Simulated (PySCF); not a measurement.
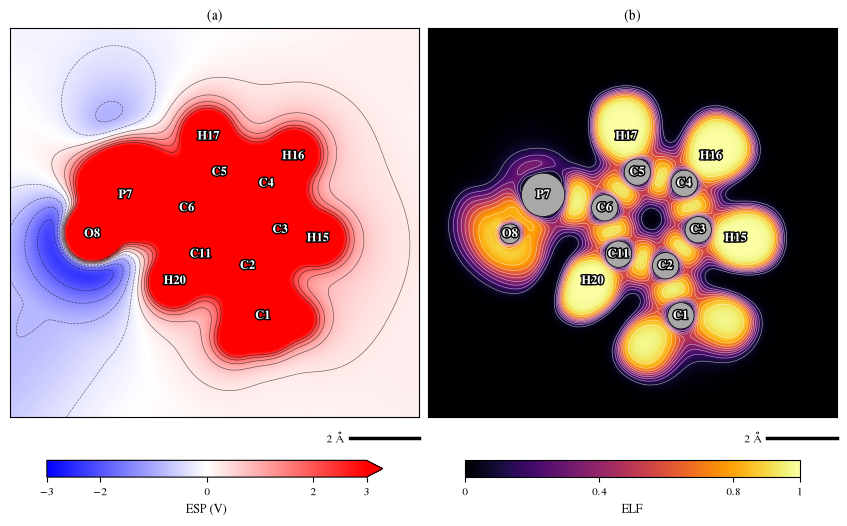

Figure. C7H9O3P (SMILES Cc1cccc(P(=O)(O)O)c1). (a) electrostatic potential; (b) ELF on the plane of atoms C4, C5 and H17. Grey discs cover the atomic cores in the ELF map.

Geometry: GFN2-xTB.

These are results of PySCF, PBE0/pcSseg-1, SCF density, gas phase, non-relativistic, not measurements.

```xyz
20

C    -2.8174   -1.1320   -0.4135
C    -1.6506   -0.2246   -0.1715
C    -1.8398    1.1289    0.0835
C    -0.7655    1.9701    0.3231
C     0.5240    1.4706    0.3120
C     0.7183    0.1224    0.0600
P     2.3829   -0.5717    0.0287
O     2.5358   -2.0128   -0.2007
O     3.0700   -0.0975    1.4117
O     3.1350    0.3387   -1.0545
C    -0.3527   -0.7193   -0.1784
H    -2.5335   -1.9622   -1.0552
H    -3.6416   -0.5917   -0.8732
H    -3.1703   -1.5432    0.5326
H    -2.8436    1.5295    0.0923
H    -0.9383    3.0183    0.5181
H     1.3772    2.1058    0.4917
H     3.1804   -0.8584    1.9810
H     3.7790   -0.1969   -1.5194
H    -0.1545   -1.7634   -0.3713
```

Q: Interpret the plot.

A: The plane passes through C, P, O and H nuclei. C–C (1.38 Å): the ELF peaks at about 0.95 between the atoms (localised, covalent bonding). P–O (1.47 Å): the ELF peaks at about 0.85 between the atoms, as expected for a polar covalent bond. C–P (1.80 Å): the ELF peaks at about 0.95 between the atoms, as expected for a shared electron pair. C–C (1.50 Å): the ELF peaks at about 0.95 between the atoms: localised, covalent bonding. C–H (1.08 Å): the ELF climbs to about 1 towards the hydrogen, as it does in any bond to H: an ordinary covalent bond to hydrogen. The ELF also peaks beside O8, away from the bonds: lone-pair regions. Outside the dense part of the molecule the potential is most negative (−2.4 V) near O8.

Time and hardware: the PBE0/pcSseg-1 NMR shielding run behind this (20 atoms in its input) took 60 s of wall time on one thread of Arm Neoverse V2, with a peak memory of 1.1 GiB. The host was shared with other jobs.
